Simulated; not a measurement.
# Te on Pt(100): the work function

The potential energy of an electron, averaged over planes parallel to the surface, for a clean slab of Pt(100) and one with Te on its upper face (PBE). Zero is each slab's Fermi level.

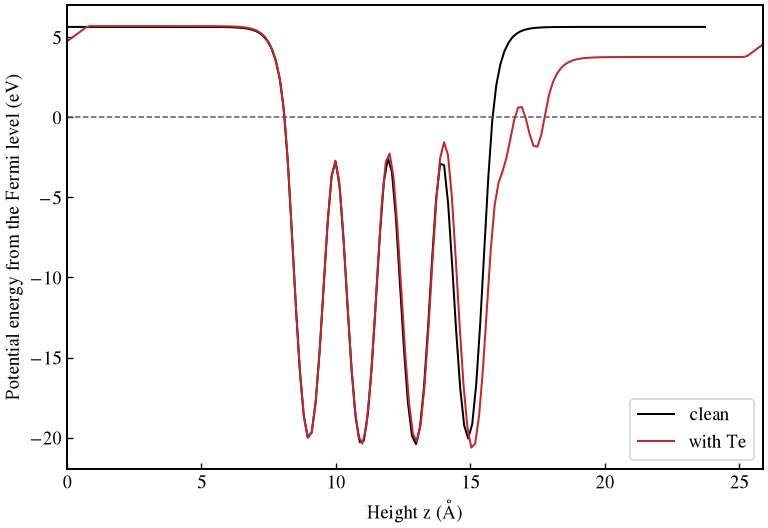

There is one Te atom to 15.4 Å² of surface. Te lowers the work function of the covered face from 5.65 to 3.77 eV; the bare lower face of the same slab stays at 5.70 eV. A drop means that the layer carries a dipole with its positive end outwards, of 0.16 e Å for each adsorbate. The slopes at the cell's edges are the counter-step of the dipole correction.

Values given without a source come from calculations.

Wall times of the underlying runs (PBE, cutoff 420 eV), all on 4 threads of Arm Neoverse V1, shared host:

| run | formula | atoms | k-mesh | wall time |
| --- | --- | --- | --- | --- |
| relaxation of atoms | Pt | 4 | 11×11×1 | 17 s |
| relaxation of atoms and DOS | TePt8 | 18 | 6×6×1 | 4.6 min |
